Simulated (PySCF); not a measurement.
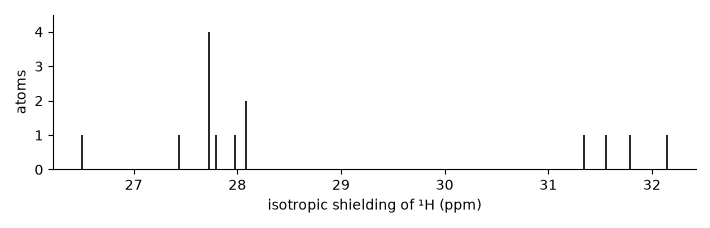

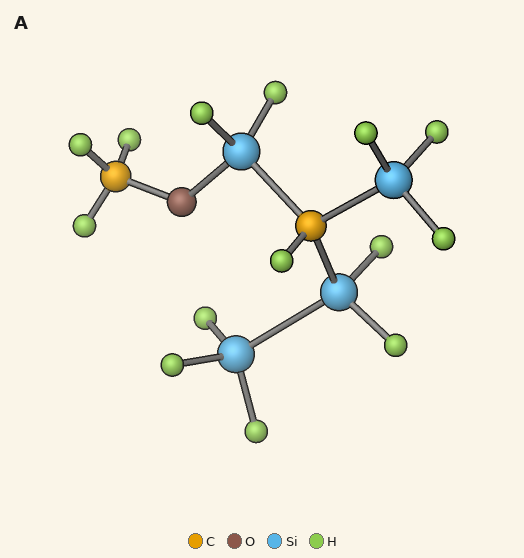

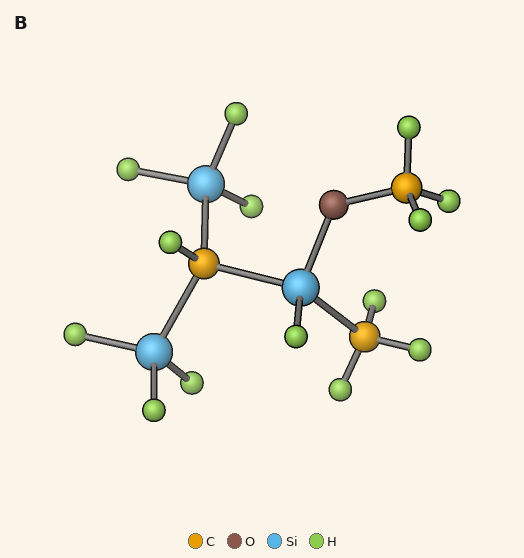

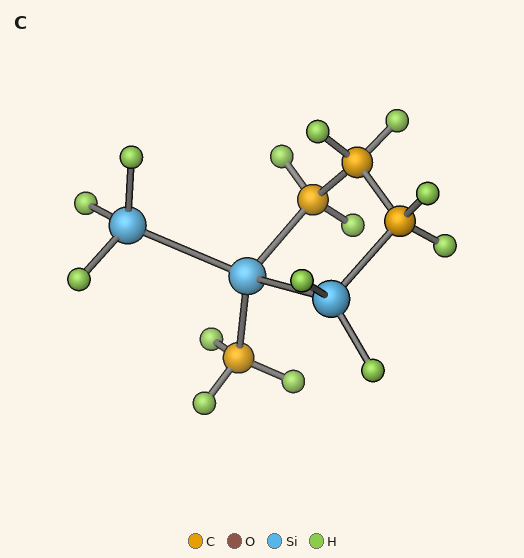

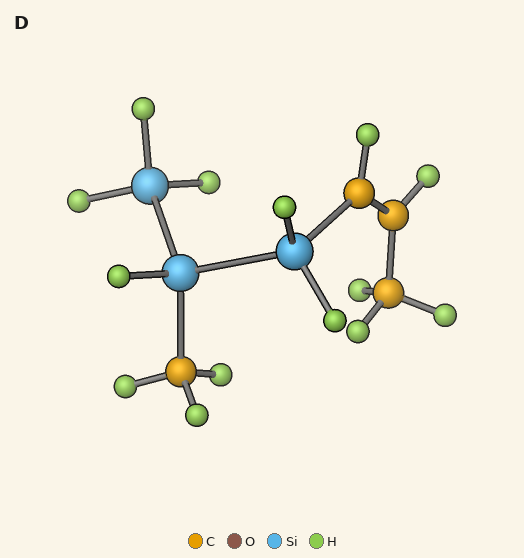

The sticks are computed shieldings of one of the molecules, for one fixed geometry (GFN2-xTB) with near-equal lines merged to their mean. Low shielding means a high chemical shift. Method: GIAO PBE0/pcSseg-1 NMR shielding, non-relativistic, gas phase (PySCF 2.14.0).

Which molecule gives this pattern?

B, `CO[Si@H](C)C([SiH3])[SiH3]`. Its 14 H atoms give lines at 26.51, 27.44, 27.73 (4 atoms), 27.80, 27.98, 28.08 (2 atoms), 31.35, 31.56, 31.79, 32.14 ppm.

The geometry is semi-empirical. Around Si such bond lengths and angles can be off by a tenth of an ångström or more and by several degrees, and values that hang on the shape move with them.

Time and hardware: 4 timed runs behind this (PBE0/pcSseg-1 NMR shielding; inputs of 21 atoms) took 71 s to 1.7 min of wall time each, on one thread of Arm Neoverse N1. The hosts were shared with other jobs.
